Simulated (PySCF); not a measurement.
# Geometry relaxation of Si₄N₂H₁₁F (part 1 of 2)

- system: Si₄N₂H₁₁F, SMILES F[Si]([SiH3])(N[SiH3])N[SiH3]
- method: PBE0-D3(BJ)/def2-SVP geometry optimisation, gas phase (PySCF 2.14.0)

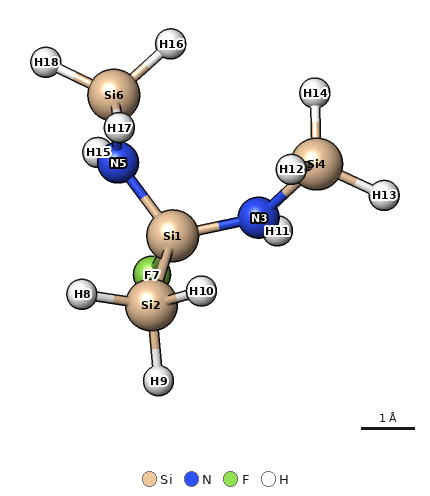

Fig. 1: The starting structure (ball-and-stick view, seen at a tilt; atoms are numbered from 1 in the order of the input).

## Input
```
{"job": {"xc": "PBE0", "basis": "def2-SVP", "d3": "d3bj", "grid": 2, "kind": "geom", "shake": 0.01}, "charge": 0, "multiplicity": 1}
Si    -0.543985    -0.945721     0.421712
Si    -2.043018     0.591912     1.285321
N      0.996243    -0.832037     1.112558
Si     2.247029     0.409257     0.970772
N     -0.555744    -0.925600    -1.324162
Si    -0.143037     0.382669    -2.379958
F     -0.970061    -2.459888     0.750095
H     -3.099540     0.944975     0.345453
H     -2.705972     0.115271     2.522704
H     -1.389318     1.858442     1.664382
H      1.343376    -1.705469     1.506752
H      1.492565     1.662773     0.796272
H      2.950603     0.389079     2.214263
H      3.101819     0.174118    -0.152231
H     -0.542672    -1.847340    -1.731047
H      1.311624     0.554505    -2.526368
H     -0.716403     1.595663    -1.788679
H     -0.752281     0.043031    -3.661924
```

The first line tells a small driver script what to run in PySCF; the rest is the geometry in Å.

Hardware: 1 CPU thread, shared host.

Launch command:
```bash
OMP_NUM_THREADS=1 python <driver script> task.json out
```

## Output
```
step   0  E = -1372.83920785  max force = 0.040589
step   1  E = -1372.84963303  max force = 0.009353
step   2  E = -1372.85034415  max force = 0.003765
step   3  E = -1372.85082610  max force = 0.002371
step   4  E = -1372.85163810  max force = 0.006545
step   5  E = -1372.85260208  max force = 0.009466
step   6  E = -1372.85365451  max force = 0.006680
step   7  E = -1372.85488131  max force = 0.002223
step   8  E = -1372.85505329  max force = 0.001786
step   9  E = -1372.85520068  max force = 0.000904
step  10  E = -1372.85527457  max force = 0.001288
step  11  E = -1372.85533649  max force = 0.000894
step  12  E = -1372.85538675  max force = 0.000512
step  13  E = -1372.85539774  max force = 0.000412
optimisation converged
```

## Trajectory as extended XYZ (Å, eV, eV/Å), 14 frames, from step=0 to step=13
```
18
Properties=species:S:1:pos:R:3:forces:R:3 step=0 energy=-37356.85763
Si   -0.5440   -0.9457    0.4217   -0.1885   0.1040  -1.2134
Si   -2.0430    0.5919    1.2853    0.0456   0.1290   0.3706
N     0.9962   -0.8320    1.1126    1.3708   0.3819   0.5434
Si    2.2470    0.4093    0.9708   -2.0872  -0.5992   0.1208
N    -0.5557   -0.9256   -1.3242   -0.1105   0.4437   0.7609
Si   -0.1430    0.3827   -2.3800   -0.1937  -0.5688   0.3466
F    -0.9701   -2.4599    0.7501   -0.4752  -0.8624   0.3572
H    -3.0995    0.9450    0.3454   -0.5189   0.0708  -0.5662
H    -2.7060    0.1153    2.5227   -0.0281  -0.2769   0.2095
H    -1.3893    1.8584    1.6644    0.3396   0.3307   0.0438
H     1.3434   -1.7055    1.5068   -0.1279  -0.0332  -0.0362
H     1.4926    1.6628    0.7963   -0.0193   0.4507  -0.1179
H     2.9506    0.3891    2.2143    0.8736   0.1388   1.0308
H     3.1018    0.1741   -0.1522    0.9205  -0.0963  -0.9472
H    -0.5427   -1.8473   -1.7310    0.0392  -0.4483  -0.1665
H     1.3116    0.5545   -2.5264    0.4740   0.1858  -0.1597
H    -0.7164    1.5957   -1.7887   -0.1520   0.5384   0.1394
H    -0.7523    0.0430   -3.6619   -0.1621   0.1115  -0.7159
18
Properties=species:S:1:pos:R:3:forces:R:3 step=1 energy=-37357.14131
Si   -0.5432   -0.9131    0.3975   -0.4810   0.0584   0.1303
Si   -2.0537    0.6958    1.2020    0.1022  -0.0405  -0.0464
N     0.9507   -0.7882    1.2523    0.1634  -0.0989   0.0449
Si    2.1461    0.4722    1.1465    0.0391   0.1118  -0.0824
N    -0.4686   -0.8675   -1.3294    0.0550  -0.1775  -0.1034
Si   -0.1341    0.4693   -2.3974    0.0977   0.1303  -0.0469
F    -1.0796   -2.4133    0.7771    0.0905   0.1541  -0.1272
H    -3.1319    0.9831    0.2069   -0.0143   0.0024   0.0234
H    -2.6692    0.1600    2.4577    0.0157   0.0407  -0.0180
H    -1.3327    1.9684    1.5222   -0.0448  -0.0096   0.0018
H     1.2626   -1.6674    1.6604    0.0153  -0.0070   0.0195
H     1.4398    1.7694    0.9086   -0.0287  -0.0668   0.0142
H     2.9430    0.5331    2.3987   -0.0017   0.0152   0.1756
H     3.1202    0.2854    0.0335    0.0598  -0.0373  -0.1221
H    -0.3724   -1.7928   -1.7495    0.0522   0.0493   0.0035
H     1.3345    0.7084   -2.6045   -0.0668  -0.0128   0.0253
H    -0.7109    1.7091   -1.7889   -0.0045  -0.0705   0.0307
H    -0.7319    0.2334   -3.7475   -0.0491  -0.0411   0.0772
18
Properties=species:S:1:pos:R:3:forces:R:3 step=2 energy=-37357.16066
Si   -0.5431   -0.9187    0.3928   -0.1936  -0.0480   0.0809
Si   -2.0492    0.7055    1.1621    0.0517   0.0103  -0.0350
N     0.9580   -0.7935    1.2480    0.0864  -0.0735   0.0002
Si    2.1665    0.4557    1.1222    0.0286   0.0003  -0.0174
N    -0.4556   -0.8999   -1.3345    0.0558  -0.0220   0.0043
Si   -0.1508    0.4863   -2.3441   -0.0177   0.0119  -0.1073
F    -1.0763   -2.4147    0.7758    0.0144   0.0468  -0.0198
H    -3.1295    0.9764    0.1651   -0.0102  -0.0106   0.0091
H    -2.6671    0.2008    2.4270    0.0072   0.0058   0.0122
H    -1.3363    1.9857    1.4615   -0.0106   0.0047  -0.0020
H     1.2609   -1.6652    1.6794   -0.0147   0.0026  -0.0007
H     1.4547    1.7369    0.8355   -0.0111   0.0013  -0.0082
H     2.9283    0.5537    2.4024   -0.0227   0.0206   0.0218
H     3.1582    0.2292    0.0229    0.0018  -0.0122   0.0026
H    -0.3280   -1.8155   -1.7652    0.0600   0.0524   0.0269
H     1.3058    0.7834   -2.5310   -0.0072   0.0044   0.0037
H    -0.7786    1.6676   -1.6784    0.0034  -0.0044   0.0244
H    -0.7492    0.2719   -3.6949   -0.0213   0.0095   0.0042
18
Properties=species:S:1:pos:R:3:forces:R:3 step=3 energy=-37357.17378
Si   -0.5334   -0.9185    0.3933    0.0612   0.0115  -0.0215
Si   -2.0317    0.7156    1.1442   -0.0129   0.0345  -0.0065
N     0.9662   -0.8114    1.2640    0.0122  -0.0601  -0.0531
Si    2.1864    0.4283    1.1385   -0.0205  -0.0633   0.0283
N    -0.4185   -0.8893   -1.3345    0.0643   0.0654   0.0596
Si   -0.1900    0.5041   -2.3565   -0.1219  -0.0305   0.0313
F    -1.0717   -2.4139    0.7562   -0.0473  -0.0395   0.0308
H    -3.1113    0.9836    0.1459   -0.0095  -0.0161   0.0025
H    -2.6555    0.2244    2.4108    0.0039  -0.0104   0.0239
H    -1.3232    1.9977    1.4415    0.0165   0.0094  -0.0124
H     1.2508   -1.6795    1.7148   -0.0317   0.0109  -0.0056
H     1.4767    1.6934    0.7863    0.0072   0.0313  -0.0240
H     2.8907    0.5726    2.4518   -0.0136   0.0187  -0.0730
H     3.2139    0.1616    0.0770   -0.0257   0.0089   0.0683
H    -0.2457   -1.7964   -1.7629    0.0755  -0.0353   0.0036
H     1.2436    0.8785   -2.5615    0.0290  -0.0042  -0.0187
H    -0.8710    1.6432   -1.6716    0.0113   0.0443  -0.0069
H    -0.8076    0.2516   -3.6908    0.0021   0.0244  -0.0268
18
Properties=species:S:1:pos:R:3:forces:R:3 step=4 energy=-37357.19587
Si   -0.5134   -0.9270    0.3952    0.3366   0.0248  -0.0997
Si   -1.9937    0.7338    1.1064   -0.1196   0.0454   0.0571
N     0.9709   -0.8638    1.3052   -0.0803   0.0046  -0.1438
Si    2.2007    0.3620    1.1390   -0.0624  -0.1045   0.0900
N    -0.3252   -0.8659   -1.3259    0.0496   0.1825   0.0927
Si   -0.2639    0.5514   -2.3428   -0.1781  -0.0980   0.1388
F    -1.0760   -2.4183    0.7175   -0.1484  -0.1424   0.0891
H    -3.0726    0.9945    0.1055   -0.0125  -0.0203   0.0086
H    -2.6263    0.2722    2.3805    0.0097  -0.0218   0.0237
H    -1.2816    2.0161    1.3909    0.0439   0.0049  -0.0308
H     1.2140   -1.7140    1.8096   -0.0429   0.0305  -0.0021
H     1.5034    1.5702    0.6058    0.0238   0.0328  -0.0309
H     2.7963    0.6654    2.4817    0.0274   0.0017  -0.1349
H     3.2985   -0.0092    0.1825   -0.0375   0.0359   0.1050
H    -0.0379   -1.7430   -1.7531    0.0939  -0.0664  -0.0150
H     1.1141    1.0828   -2.5664    0.0537  -0.0129  -0.0456
H    -1.0507    1.5978   -1.6236    0.0231   0.0568  -0.0490
H    -0.8877    0.2407   -3.6614    0.0202   0.0465  -0.0531
18
Properties=species:S:1:pos:R:3:forces:R:3 step=5 energy=-37357.22210
Si   -0.4913   -0.9137    0.3881    0.4867   0.1114  -0.1575
Si   -1.9688    0.7485    1.0981   -0.1996  -0.0194   0.1141
N     0.9621   -0.9223    1.3530   -0.1129   0.0615  -0.2613
Si    2.2333    0.2560    1.1681   -0.1311  -0.0146   0.0644
N    -0.1833   -0.7645   -1.3098    0.0335   0.1579   0.1032
Si   -0.3684    0.6070   -2.3772   -0.1561  -0.1321   0.2387
F    -1.0874   -2.4053    0.6271   -0.2263  -0.1764   0.1098
H    -3.0733    0.9989    0.1235   -0.0136  -0.0128   0.0136
H    -2.5757    0.2931    2.3880    0.0208  -0.0181   0.0144
H    -1.2569    2.0336    1.3685    0.0699   0.0051  -0.0600
H     1.1237   -1.7426    1.9306   -0.0466   0.0099   0.0397
H     1.6231    1.3572    0.3620    0.0588   0.0372   0.0036
H     2.6573    0.7974    2.5015    0.0695  -0.0542  -0.1208
H     3.4333   -0.2647    0.4307   -0.0383   0.0365   0.0999
H     0.2928   -1.5694   -1.7105    0.0863  -0.0722  -0.0243
H     0.9055    1.3372   -2.6449    0.0687  -0.0219  -0.0576
H    -1.2975    1.5446   -1.6804    0.0087   0.0487  -0.0567
H    -0.9597    0.1548   -3.6699    0.0216   0.0535  -0.0634
18
Properties=species:S:1:pos:R:3:forces:R:3 step=6 energy=-37357.25074
Si   -0.4885   -0.8913    0.3673    0.3435   0.1447  -0.1269
Si   -1.9844    0.7440    1.1072   -0.1402  -0.0549   0.0985
N     0.9527   -0.9198    1.3425   -0.0665   0.0050  -0.2047
Si    2.2724    0.2100    1.2091   -0.1380   0.0728  -0.0201
N    -0.1283   -0.6982   -1.3119    0.0285   0.0698   0.0401
Si   -0.4279    0.6183   -2.4205   -0.0810  -0.0753   0.1615
F    -1.1007   -2.3829    0.5846   -0.1648  -0.1054   0.0805
H    -3.1335    0.9655    0.1788   -0.0072  -0.0012   0.0028
H    -2.5274    0.2874    2.4259    0.0271  -0.0023  -0.0015
H    -1.2747    2.0401    1.3335    0.0417   0.0042  -0.0581
H     1.0560   -1.7239    1.9544   -0.0268  -0.0024   0.0799
H     1.7883    1.2870    0.2916    0.0439   0.0027   0.0205
H     2.6114    0.8232    2.5320    0.0527  -0.0573  -0.0277
H     3.5123   -0.3945    0.6254   -0.0087  -0.0022   0.0468
H     0.4458   -1.4526   -1.6863    0.0513  -0.0178  -0.0072
H     0.7978    1.4174   -2.7235    0.0412  -0.0274  -0.0357
H    -1.4156    1.5220   -1.7618   -0.0066   0.0106  -0.0161
H    -0.9871    0.0937   -3.7018    0.0099   0.0364  -0.0326
18
Properties=species:S:1:pos:R:3:forces:R:3 step=7 energy=-37357.28412
Si   -0.4683   -0.8310    0.3060   -0.0475  -0.0153   0.0435
Si   -2.0087    0.7347    1.1066    0.0173  -0.0430   0.0101
N     0.9377   -0.9200    1.3094    0.0063  -0.0624  -0.0579
Si    2.3439    0.1034    1.2865    0.0498   0.1143  -0.0003
N     0.0108   -0.5313   -1.3172    0.0620  -0.0541  -0.0446
Si   -0.5567    0.6267   -2.4896    0.0371   0.0813  -0.1087
F    -1.1335   -2.3139    0.4772   -0.0345   0.0192  -0.0236
H    -3.2532    0.8736    0.2922    0.0039   0.0044  -0.0016
H    -2.3880    0.3007    2.4884    0.0138   0.0195  -0.0073
H    -1.3172    2.0592    1.1999   -0.0410   0.0154  -0.0157
H     0.9018   -1.6613    2.0050    0.0224   0.0327   0.0625
H     2.1759    1.0733    0.1641   -0.0155  -0.0434  -0.0012
H     2.5178    0.8795    2.5494   -0.0204   0.0034   0.0861
H     3.5979   -0.6803    1.0813    0.0436  -0.0546  -0.0361
H     0.7934   -1.1125   -1.6230   -0.0625   0.0444   0.0224
H     0.5257    1.5891   -2.8689   -0.0165  -0.0243   0.0073
H    -1.6812    1.3902   -1.8755   -0.0043  -0.0311   0.0336
H    -1.0295   -0.0344   -3.7453   -0.0141  -0.0064   0.0317
```

Run time: the PBE0-D3(BJ)/def2-SVP geometry optimisation behind this (18 atoms in its input) took 4.8 min (wall time) on one thread of Arm Neoverse V1, with a peak memory of 0.85 GiB. The machine was shared with other jobs.
